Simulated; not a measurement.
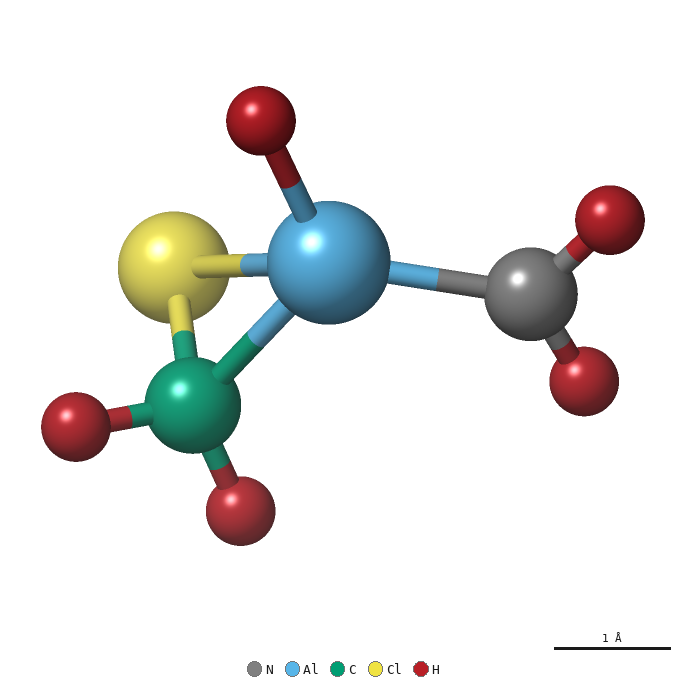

The picture shows the input geometry.

The calculation was set up as follows.

```yaml
crystal:
  periodic: [false, false, false]
  atoms:
    - {symbol: N, position_ang: [-0.111271, 1.745312, 0.337448]}
    - {symbol: Al, position_ang: [0.517875, 0.290699, -0.442227]}
    - {symbol: C, position_ang: [-0.454870, -1.392244, -0.213631]}
    - {symbol: Cl, position_ang: [0.724254, -1.937225, 1.074692]}
    - {symbol: H, position_ang: [-0.949132, 1.795988, 0.893331]}
    - {symbol: H, position_ang: [0.377014, 2.625541, 0.367076]}
    - {symbol: H, position_ang: [1.846627, 0.358500, -1.290256]}
    - {symbol: H, position_ang: [-1.438420, -1.385294, 0.252480]}
    - {symbol: H, position_ang: [-0.423578, -2.147577, -0.996112]}
basis:
  gaussian: {orbitals: "6-31G*"}
hamiltonian: {xc: {name: BLYP}}
md: {timestep: 0.5 fs, n_steps: 30, ensemble: nve, temperature: 1000, initial_velocities: maxwell_boltzmann, seed: 54}
```

Command:

```sh
dft run in.yaml --threads 2 --pin off --events-out ev --progress --plain --max-ram 4352MiB
```

What the program printed (its end):

```
mean field -21725.92786650 eV, -798.4131227310 hartree, gradient 1.8e-5 eV, S^2 0.000000; 1 other end points of the search recorded, 0 dependent functions left out
the calculation of the forces begins
reference -21725.92820375 eV, -798.4131351246 hartree; 24, 24 occupied and 54, 54 virtual orbitals, 1002 factors
md step    30: t =    15.00 fs  T =   380.9 K  F+E_penalty+E_count = -21725.92786650 eV  E_kin = 0.344640 eV  conserved = -21725.58322621 eV  (28 SCF iters)
Total energy: -21725.92820375 eV, -798.4131351246 hartree
Atom 0 at    -0.065995     1.793252     0.422041 Å, force    -2.348426    -0.042681    -0.831341 eV/Å
Atom 1 at     0.443266     0.328412    -0.539296 Å, force     0.831287     1.490632     0.940960 eV/Å
Atom 2 at    -0.383153    -1.331899    -0.224571 Å, force    -2.165739    -1.508834     0.254165 eV/Å
Atom 3 at     0.743506    -2.006161     1.126328 Å, force    -0.271155     0.094139    -0.360091 eV/Å
Atom 4 at    -1.138161     1.901427     0.324935 Å, force     1.675880    -0.025421     0.550212 eV/Å
Atom 5 at     0.307690     2.745161     0.462572 Å, force     0.237365    -0.126780    -0.149508 eV/Å
Atom 6 at     1.860803    -0.018454    -0.951255 Å, force     1.219012     0.285207    -0.680071 eV/Å
Atom 7 at    -1.426816    -1.307853     0.215321 Å, force     0.848426    -0.335262    -0.351259 eV/Å
Atom 8 at    -0.354699    -2.043422    -1.087877 Å, force    -0.026649     0.169001     0.626933 eV/Å
Dipole moment:    -0.535392     0.444934    -0.423225 e Å
```

The run converged.

Timing: the calculation behind this (9 atoms in its input) needed 44 s on 2 threads of Arm Neoverse V1. The host was shared, and the program was a development build.
